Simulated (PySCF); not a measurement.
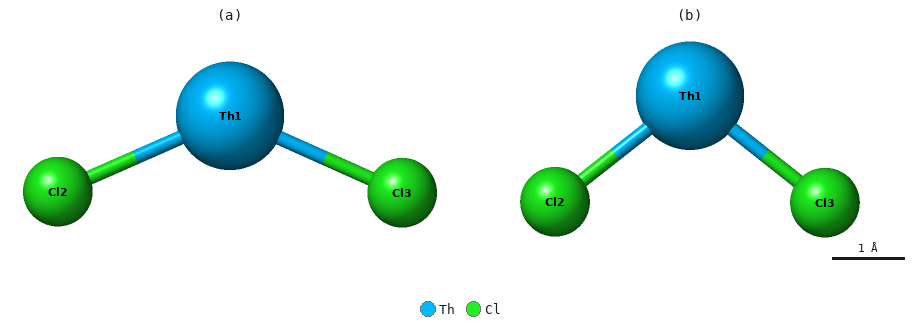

The structure of ThCl2 (charge +2) before (left) and after (right) a relaxation, at one scale.

Style: ball-and-stick. Shown face on.

Theory: RKS PBE0, Th Stuttgart RSC 1997 with ECP60, Cl def2-SVP; non-relativistic Hamiltonian with scalar-relativistic core potentials; density fitting (PySCF).

Input
```
mol = gto.M(atom='''
Th     0.00000     0.00000    -0.24865
Cl     2.39890    -0.00000     0.82495
Cl    -2.39890     0.00000     0.82495''',
    basis={'Th': 'Stuttgart RSC 1997', 'Cl': 'def2-SVP'},
    ecp={'Th': 'Stuttgart RSC 1997'},
    charge=2, spin=0)
mf = dft.RKS(mol, xc='PBE0')
mf.grids.atom_grid = (50, 194)  # f atoms: at least (60, 302), unpruned
mf = mf.density_fit()  # Th AutoAux, Cl def2-universal-JKFIT
mf.conv_tol = 1e-08; mf.max_cycle = 55
mf.kernel(dm0)
# quasi-Newton relaxation in Cartesian coordinates to a largest gradient under 0.00045 Eh/bohr, steps kept in the point group
```

Launched with:
```bash
OMP_NUM_THREADS=2 python run.py
```

Question: What changed between the two?

Answer: The largest moves after the best rigid fit, 0.54 Å, are those of Cl2 and Cl3. Largest moves by element: Cl 0.54 Å, Th 0.28 Å. Among the contacts that change: Th1–Cl2 2.628 → 2.404 Å. Bond angles that change, for instance: Cl2–Th1–Cl3 131.8° → 102.9°. Over 9 geometry steps the energy falls by 20.3 kcal/mol. The largest force component goes from 2.8 to 0.00048 eV/Å.

Cost: the PySCF run behind this (3 atoms in its input) took 41 s of wall time on 2 threads of Arm Neoverse V2. The host was shared with other jobs, which can slow a run.
